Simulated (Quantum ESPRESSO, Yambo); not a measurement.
P (buckled honeycomb monolayer), treated twice.

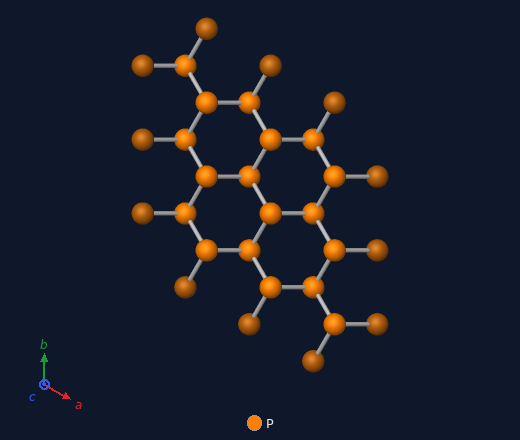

The structure (phosphorus orange). 3×3×1 cells are drawn. Some periodic images of atoms are drawn too.

The cell holds 2 atoms: 2 P. Cell: a = 3.283 Å, b = 3.283 Å, c = 14.000 Å, α = 90.0°, β = 90.0°, γ = 120.0°. Vacuum lies along c.

```
P
1.0
     3.28333    0.00000    0.00000
    -1.64166    2.84344    0.00000
     0.00000    0.00000   14.00000
P
2
Cartesian
  0.0000 1.8956 6.3791
  1.6417 0.9478 7.6209
```

The structure was relaxed with PBE. The runs that relaxed it are not among those shown.

The first (Yambo, G0W0 on PBE, norm-conserving files, 12×12×1 mesh, 85 bands, screening to 129.3 eV, Godby-Needs plasmon pole) moved the gap on the mesh from 1.93 eV to 3.31 eV.

What gap does the second give (Yambo, G0W0 on PBE, norm-conserving files, 12×12×1 mesh, 178 bands, screening to 163.3 eV, Godby-Needs plasmon pole)?

3.34 eV, that is +0.04 eV from the first. More bands and a higher cutoff deepen the correlation part, unequally for the two edges.

In the G0W0 run levels were corrected at 3 k points alone, so a gap called «on the mesh» is the least over those, and an edge elsewhere would be missed.

Wall times in the study that this comes from, which may hold more runs than are used here (PBE, P, 2 atoms, k-mesh 12×12×1, cutoff 36 Ry), all on 4 MPI ranks of Arm Neoverse V1, shared host:

| program | run | bands | wall time |
| --- | --- | --- | --- |
| Quantum ESPRESSO's pw.x | SCF | – | 3.7 s |
| Quantum ESPRESSO's pw.x | states at fixed density | 178 | 31 s |

Each time is that of one step. Some steps read the files of earlier runs, which need not all be listed here.

[Paths, hosts, dates, memory and timing lines, banners, echoed tables and standing remarks are left out of the program output.]

[Logs are printed without paths, hosts, clocks, repeated set-up lines and the standing remarks that a program may print on its own settings, such as how far it seeks lower states.]

[Runs of the session that timed out or met a known fault of the program may be left out.]

[Hosts, paths, dates, database ids (printed as entryN), source tags and the programs' standing remarks are cut or masked in the printed files.]

[This study's Quantum ESPRESSO runs used version 7.5.]
